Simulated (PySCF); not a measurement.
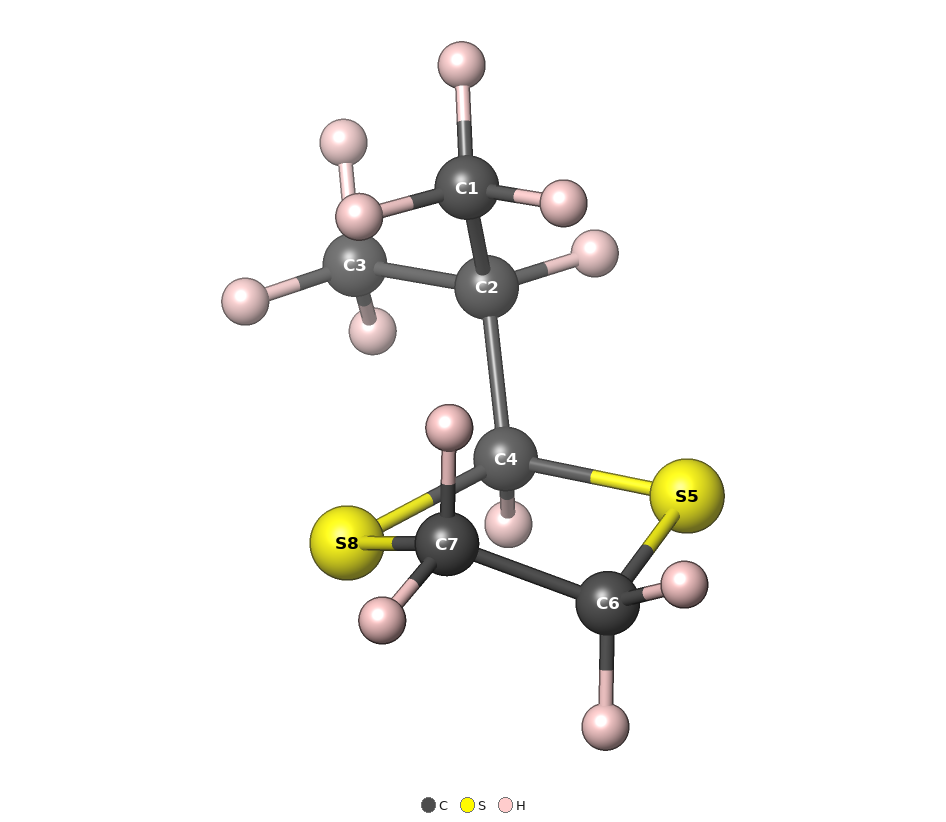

Atoms fade into the background with distance from the viewer. The computed structure is the end point of a PBE0-D3(BJ)/def2-SVP optimisation. No frequency run is at hand to confirm it as a minimum.

What is the conformation of the ring C4–S5–C6–C7–S8?

It is an envelope, with C7 as the flap. The Cremer–Pople amplitude Q is 0.50 Å.

Give the torsion angles round the ring, beginning with the bond from its second to its third atom.

−31°, 50°, −44°, 23°, 1°.

The PBE0-D3(BJ)/def2-SVP geometry optimisation behind this (20 atoms in its input) needed 2.3 min on one thread (processor not recorded).
